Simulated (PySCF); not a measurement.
C5H8F2O

The calculation's input:

```
{"job": {"kind": "nmr", "xc": "PBE0", "basis": "pcSseg-1"}, "charge": 0, "multiplicity": 1}
C     -1.996020     0.030361     0.147778
C     -0.659002    -0.662786     0.389100
C      0.488376     0.011205    -0.381307
C      1.830140    -0.683875    -0.151729
F      0.199031    -0.029749    -1.733778
C      0.597327     1.458713     0.055204
O      0.922553     1.860496     1.117294
F      0.269296     2.326455    -0.923877
H     -1.982537     1.048799     0.531073
H     -2.217567     0.063951    -0.916408
H     -2.791769    -0.514199     0.649165
H     -0.407172    -0.646575     1.450164
H     -0.716747    -1.701076     0.056719
H      2.592803    -0.234905    -0.784299
H      1.741686    -1.737133    -0.405545
H      2.122003    -0.580737     0.889035
```

Run with:

```sh
OMP_NUM_THREADS=1 python probes_run.py task.json out
```

Geometry: GFN2-xTB.

Method: PBE0/pcSseg-1, SCF density, gas phase, non-relativistic (PySCF 2.14.0).

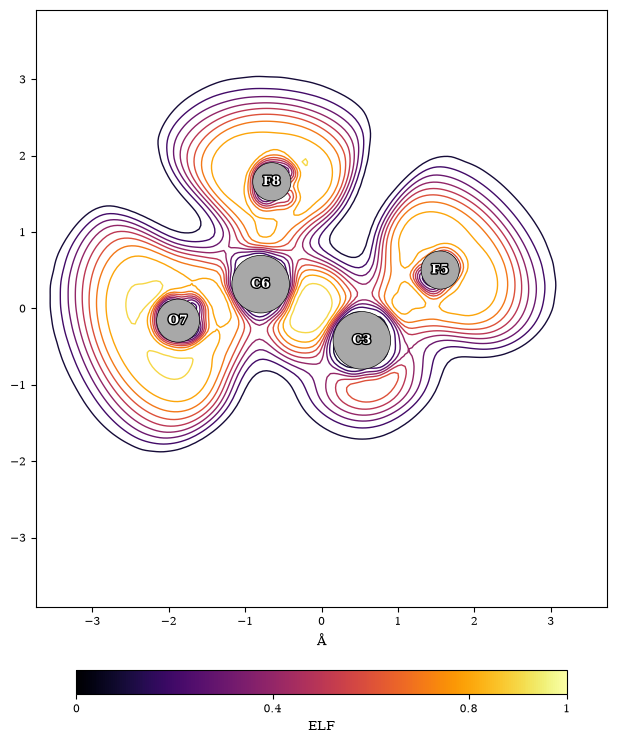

Figure 1. Electron localisation function on the plane of atoms C3, C6 and F8. Grey discs cover the atomic cores.

Read the bonding off the picture.

Atoms in the plane: C, F and O.
C–O (1.18 Å): the ELF peaks at about 0.85 between the atoms: a multiple bond.
C–F (1.35 Å): the ELF peaks at about 0.80 between the atoms; a polar covalent bond.
C–C (1.52 Å): the ELF peaks at about 1 between the atoms (a shared electron pair).
The ELF also peaks beside O7, F5 and F8, away from the bonds: lone-pair regions.

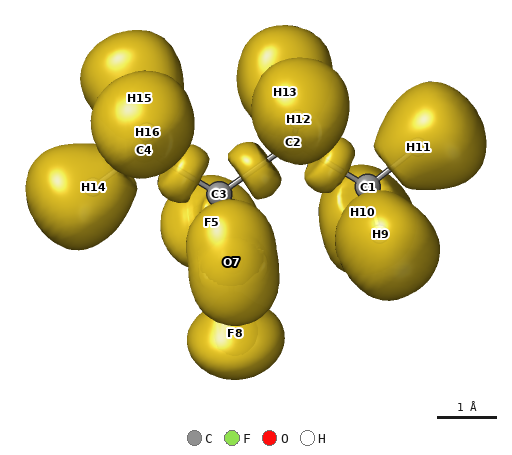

Figure 2. Isosurface of the electron localisation function at 0.75 (yellow), seen at a tilt. Only the valence region is drawn (cores and ρ < 0.01 e/Å³ removed).

Describe the localisation domains.

At this value the surface marks out four regions between bonded C–C atoms (shared pairs), eight regions around hydrogen nuclei, two regions on F in which the atom's valence shell and bonds are merged and one region on O in which the atom's valence shell and bonds are merged.

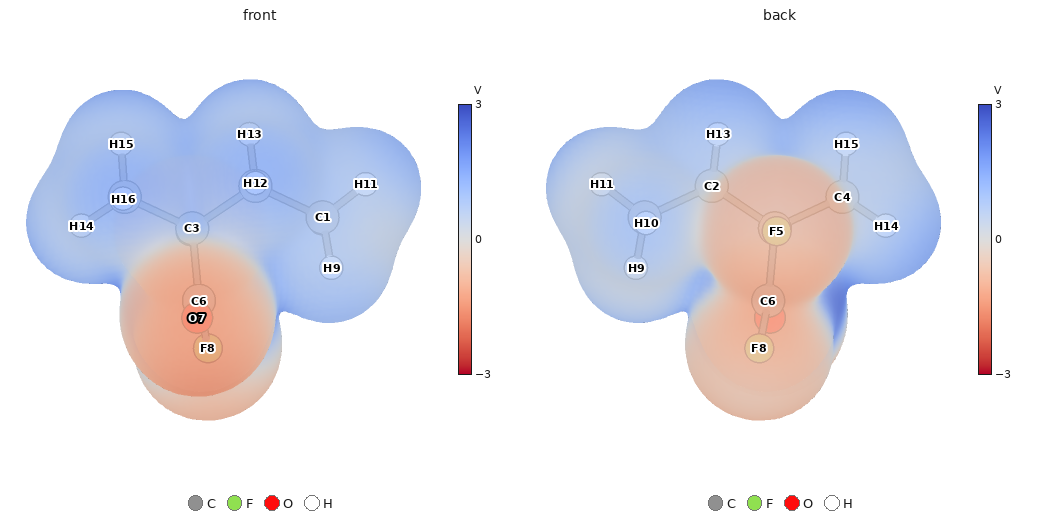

Figure 3. The electrostatic potential painted on the density surface at 0.004 e/bohr³, seen from the front and from behind; the colour scale runs from red (negative) to blue (positive).

Where is the surface potential most negative and most positive?

The most negative region (about −1.4 V) lies over O7, the most positive (about +2.1 V) over the π face of C6. O7 is a likely acceptor of a hydrogen bond.

How polar is the molecule by this calculation?

Its dipole moment is 2.73 D.

The PBE0/pcSseg-1 NMR shielding run behind this (16 atoms in its input) took 46 s on one thread (processor not recorded).
